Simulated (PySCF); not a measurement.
Frequency calculation, with input and output: H₂

- system: H₂
- method: RKS PBE0-D4/def2-TZVP, density fitting (PySCF 2.14.0)

The geometry comes from this level: PBE0-D4/def2-TZVP.

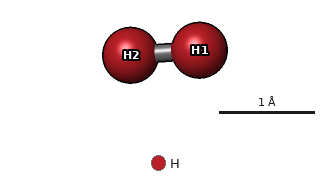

**Figure 1.** The input geometry (ball-and-stick view, seen at a tilt; atoms are numbered from 1 in the order of the input). Bond lengths as drawn: H–H 0.75 Å.

## Input file
```python
import json, numpy as np
from pyscf import gto, scf, dft, mp, cc
EV, BOHR = 27.211386245988, 0.529177210903
mol = gto.M(atom="""
H 1.343355 -0.800212 -1.610614
H 1.371286 -0.072466 -1.448512
""", basis="def2-tzvp", charge=0, spin=0, max_memory=7225, verbose=0)
def mean_field(mol, dm=None):
    mf = dft.RKS(mol, xc="pbe0").density_fit()
    mf.conv_tol = 1e-9; mf.grids.level = 4
    mf.kernel(dm0=dm)
    if not mf.converged: mf = mf.newton().run(mf.mo_coeff, mf.mo_occ)
    assert mf.converged
    return mf
def d4(mol):
    from pyscf.dispersion.dftd4 import DFTD4Dispersion
    real = gto.M(atom=[(mol.atom_pure_symbol(i), mol.atom_coord(i)) for i in range(2)], unit='B', charge=mol.charge, spin=None, basis='def2-svp', verbose=0)
    r = DFTD4Dispersion(real, xc="pbe0", atm=True).get_dispersion(grad=True); return r["energy"], r["gradient"]
def energy_and_gradient(mol, dm=None):
    mf = mean_field(mol, dm); e, g = d4(mol)
    return mf, (mf.e_tot + e) * EV, (mf.nuc_grad_method().kernel()[:2] + g) * EV / BOHR
out = {}
from pyscf.hessian import thermo
mf = mean_field(mol); n = mol.natm; h = mf.Hessian().kernel(); x0 = mol.atom_coords()
for i in range(n):
    for a in range(3):
        g = []
        for s in (1, -1):
            x = x0.copy(); x[i, a] += s * 0.005; g.append(d4(mol.set_geom_(x, unit='B', inplace=False))[1])
        h[i, :, a, :] += (g[0] - g[1]) / 0.01
w = thermo.harmonic_analysis(mol, h, imaginary_freq=False)['freq_wavenumber']; r = w[w > 0] * 1.239842e-4; T = [298.15, 498.15, 698.15, 898.15]
print("Vibrations: " + " ".join(f"{a:.2f}" for a in w) + f" cm⁻¹, zero-point energy {r.sum() / 2:.6f} eV")
A = [r.sum() / 2 + 8.617333e-5 * t * np.log(1 - np.exp(-r / 8.617333e-5 / t)).sum() for t in T]
out.update(energy=(mf.e_tot + d4(mol)[0]) * EV, converged=True, hessian=(h.transpose(0, 2, 1, 3).reshape(3 * n, -1) * EV / BOHR**2).round(5).tolist(), temperatures=T, free_energy=A)
out['s2'] = mf.spin_square()[0]; out['nelec'] = mol.nelec
print(f"Total energy {out['energy']:.6f} eV, <S^2> {out['s2']:.4f}")
json.dump(out, open("out.json", "w"), default=float)
```

Run on 4 threads of Intel Xeon @ 2.50GHz, 11 GiB of memory available, shared host.

Launch command:
```bash
OMP_NUM_THREADS=4 python run.py
```

## Output
```
Vibrations: 4410.49 cm⁻¹, zero-point energy 0.273416 eV
Total energy -31.790800 eV, <S^2> 0.0000
```

## Key numbers

- outcome: converged
- total energy: −31.7908 eV
- wall time: 2.2 s (CPU time 4.2 s)
- peak memory: 0.2 GiB
